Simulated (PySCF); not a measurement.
# C₄H₁₁AlO: what the fields show

```yaml
atoms:
  - { symbol: Al, position_ang: [-0.1315, -0.1291, -0.0642] }
  - { symbol: C, position_ang: [1.8166, -0.2737, 0.1622] }
  - { symbol: C, position_ang: [2.4240, -1.6670, 0.0012] }
  - { symbol: H, position_ang: [2.0732, 0.1467, 1.1530] }
  - { symbol: H, position_ang: [2.2811, 0.4308, -0.5547] }
  - { symbol: H, position_ang: [3.5197, -1.6695, 0.1275] }
  - { symbol: H, position_ang: [2.0183, -2.3791, 0.7387] }
  - { symbol: H, position_ang: [2.2194, -2.0911, -0.9960] }
  - { symbol: C, position_ang: [-1.1395, 1.5219, 0.2389] }
  - { symbol: C, position_ang: [-2.6416, 1.4698, -0.0397] }
  - { symbol: H, position_ang: [-0.6625, 2.3218, -0.3594] }
  - { symbol: H, position_ang: [-0.9532, 1.8277, 1.2869] }
  - { symbol: H, position_ang: [-3.1400, 2.4315, 0.1685] }
  - { symbol: H, position_ang: [-2.8522, 1.2149, -1.0902] }
  - { symbol: H, position_ang: [-3.1430, 0.7031, 0.5714] }
  - { symbol: O, position_ang: [-1.0411, -1.4954, -0.5544] }
  - { symbol: H, position_ang: [-0.6762, -2.3640, -0.7294] }
```

Geometry: PBE0-D3(BJ)/def2-SVP.

The calculation used PBE0/pcSseg-1 Al:pcSseg-2, SCF density, gas phase, non-relativistic (PySCF).

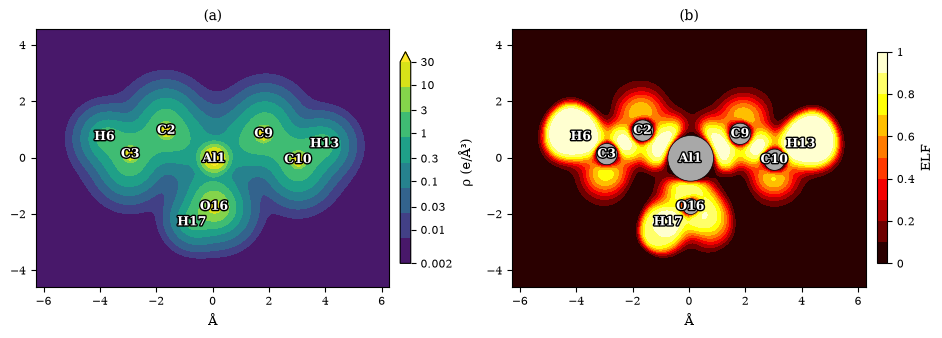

Figure 1. (a) electron density; (b) electron localisation function on the plane of atoms Al1, O16 and H17. Grey discs cover the atomic cores in the ELF map.

What does the map show?

Atoms in the plane: Al, C, H and O.
C–C (1.53 Å): ρ is about 1.6 e/Å³ halfway; the ELF peaks at about 0.95 between the atoms, as expected for a shared electron pair.
Al–O (1.71 Å): ρ at the midpoint is about 0.9 e/Å³; the ELF peaks at about 0.85 in the valence shell of O, 0.6 Å from its nucleus, and is about 0.50 at the midpoint.
C–Al (1.96 Å): the density is about 0.75 e/Å³ at the midpoint; the ELF peaks at about 0.95 between the atoms, as expected for a polar covalent bond.
O–H (0.96 Å): the density is about 3.6 e/Å³ at the midpoint; the ELF climbs to about 1 towards the hydrogen, as it does in any bond to H (a covalent bond by its length).
C–H (1.10 Å): ρ at the midpoint is about 1.9 e/Å³; the ELF climbs to about 1 towards the hydrogen; a covalent bond by its length.
The ELF also peaks beside O16, away from the bonds: lone-pair regions.

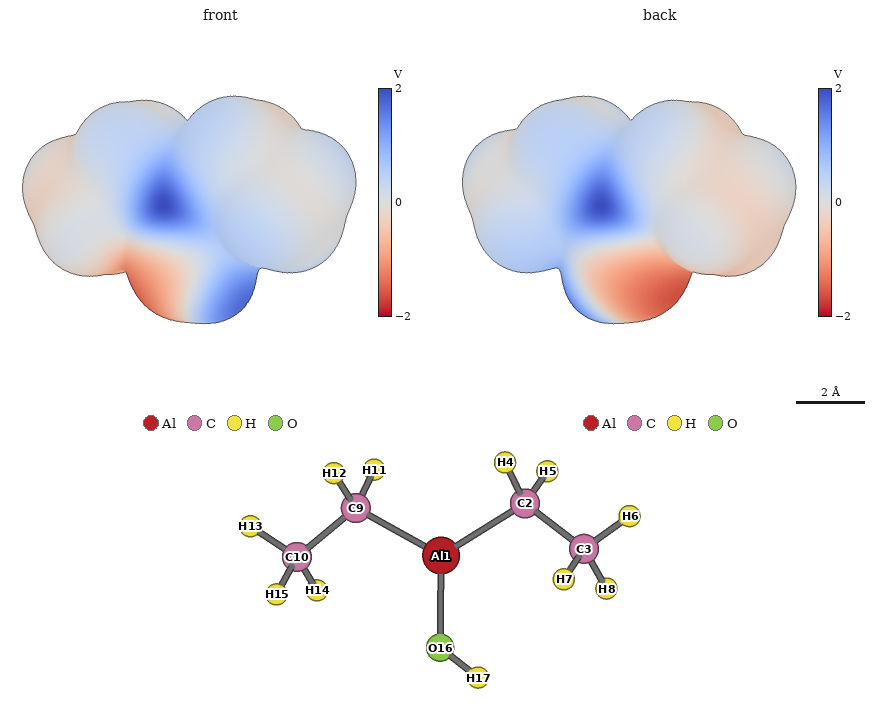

Figure 2. The electrostatic potential painted on the density surface at 0.001 e/bohr³, seen from the front and from behind; the colour scale runs from red (negative) to blue (positive). The bare structure is drawn below in the same view.

Describe the electrostatic potential map.

The most negative region (about −1.5 V) lies over O16, the most positive (about +1.9 V) over Al1. O16 is a likely acceptor of a hydrogen bond.

Cost: the PBE0/pcSseg-1 Al:pcSseg-2 NMR shielding run behind this (17 atoms in its input) took 90 s on one thread of Intel Xeon at 2.5 GHz, with a peak memory of 1 GiB. The host was shared, so the time is rough.
